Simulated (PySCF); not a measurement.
## Frequency calculation of ZnNH₃

System: ZnNH₃, SMILES [NH2][ZnH].
Method: HF/CRENBS, RHF, core potentials crenbs (PySCF 2.14.0).

The geometry was optimised with HF/CRENBS symmetrised.

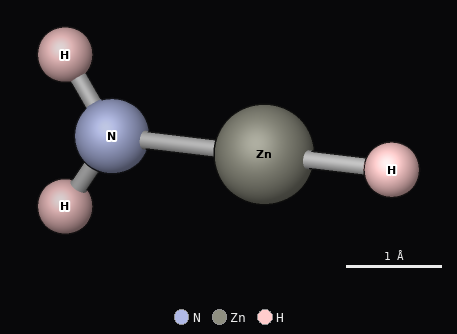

Figure 1. The input geometry (ball-and-stick view, seen at a tilt). Sticks mark near contacts. Bond lengths as drawn: H–N 1.00 Å, H–Zn 1.55 Å and N–Zn 1.85 Å.

The input (job.py):
```python
import numpy
from pyscf import gto, scf, symm
from pyscf.hessian import thermo

system = gto.Mole()
system.atom = 'input.xyz'
system.ecp = {'Zn': 'crenbs'}
system.verbose = 3
system.max_memory = 1860
system.spin = 0
system.basis = {'default': 'crenbs', 'N': '6-31g', 'H': '6-31g'}
system.charge = 0
system.build()

myscf = scf.RHF(system)
myscf.max_cycle = 100
myscf.kernel()
if not myscf.converged:
    myscf = myscf.newton().run(myscf.mo_coeff, myscf.mo_occ)

etot = myscf.e_tot
print(f'total energy: {etot:.8f} hartree')
hess = myscf.Hessian().kernel()
modes = thermo.harmonic_analysis(system, hess)
print('frequencies (1/cm)', numpy.round(modes['freq_wavenumber'], 1))
symm.geom.TOLERANCE = 1e-3  # for the symmetry number
th = thermo.thermo(myscf, modes['freq_au'], 298.15, 101325)
thermo.dump_thermo(system, th)
```

File input.xyz:
```
5

N     -0.557814    -1.379791     0.128998
Zn     0.132249     0.327128    -0.030583
H     -1.339400    -1.727879    -0.380786
H     -0.201413    -2.083425     0.737110
H      0.710259     1.756857    -0.164259
```

Hardware: 1 thread of Intel Xeon @ 2.50GHz (Skylake/Cascade Lake), 189 GiB of memory available, shared host.

Launch command:
```bash
OMP_NUM_THREADS=1 python job.py
```

Log:
```
converged SCF energy = -119.224008854207
total energy: -119.22400885 hartree
frequencies (1/cm) [ 513.7  533.8  573.7  723.1  773.5 1756.3 2079.6 3798.3 3901. ]
temperature 298.1500 [K]
pressure 101325.00 [Pa]
Rotational constants [GHz] 375.39930 9.77749 9.52929
Symmetry number 2
Zero-point energy (ZPE) 0.03338 [Eh]   87643.466 [J/mol]
                           tot       elec      trans        rot        vib
Entropy [J/mol/K]       249.942      0.000    163.767     76.904      9.270
Cv [J/mol/K]             45.875      0.000     12.472     12.472     20.932
Cp [J/mol/K]             54.190      0.000     20.786     12.472     20.932
Internal energy [J/mol]                      3718.434   3718.434  89695.885
Internal energy [Eh]   -119.18701  -119.22401
Enthalpy [J/mol]                             6197.391   3718.434  89695.885
Enthalpy [Eh]          -119.18607
Gibbs free energy [J/mol]                  -42629.863 -19210.569  86932.031
Gibbs free energy [Eh] -119.21445
```

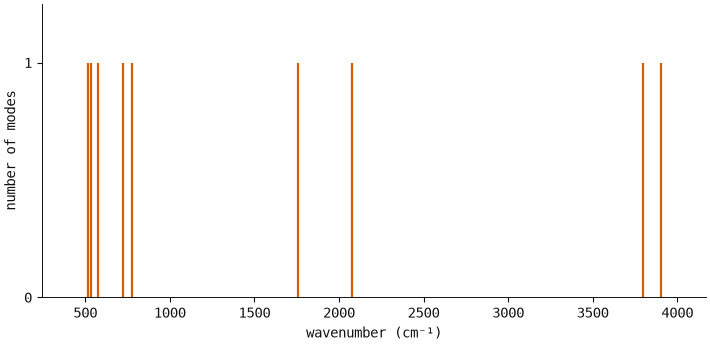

Figure 2. Harmonic vibrational wavenumbers from the force constants; neighbouring modes closer than 15 cm⁻¹ are counted in one stick. 9 modes from 514 to 3901 cm⁻¹, none imaginary.

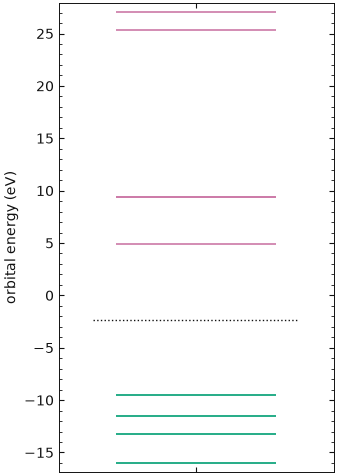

Figure 3. Orbital energies near the frontier; the dotted line parts filled from empty levels, and levels within 0.02 eV of each other stand side by side. Highest filled −9.51 eV, lowest empty 4.88 eV, 14.39 eV apart.

Key numbers:

- outcome: converged
- total energy: −119.224009 hartree
- basis functions: 21
- HOMO: −9.51 eV
- LUMO: 4.88 eV
- zero-point energy: 0.033382 hartree
- dipole moment: 0.14 D
- wavenumbers, lowest and highest: 514 and 3901 cm⁻¹
- wall time: 14 s
- peak memory: 0.13 GiB
